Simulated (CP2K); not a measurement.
# Trioxane: bond lengths and angles

Trioxane (C₃H₆O₃), its geometry optimised with PBE in CP2K. Hydrogen atoms carry no label.

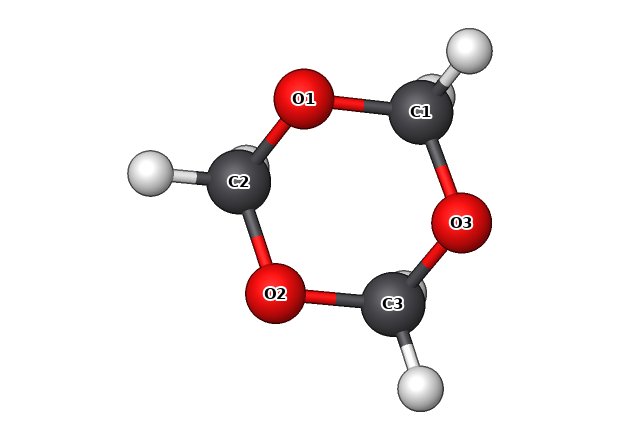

The atoms other than hydrogen don't lie in one plane.

| bond | length (Å) |
| --- | --- |
| C1–O1 | 1.426 |
| C1–O3 | 1.426 |
| O1–C2 | 1.421 |
| C2–O2 | 1.421 |
| O2–C3 | 1.428 |
| C3–O3 | 1.428 |

| angle | degrees |
| --- | --- |
| O1–C1–O3 | 111.7 |
| C1–O1–C2 | 109.2 |
| O1–C2–O2 | 111.0 |
| C2–O2–C3 | 108.9 |
| O2–C3–O3 | 112.0 |
| C1–O3–C3 | 108.2 |

Cost of the run (CP2K, relaxation, PBE, C3H6O3, 12 atoms, basis TZV2P-MOLOPT): 3.5 min of wall time on 2 threads of Arm Neoverse V1, shared host.
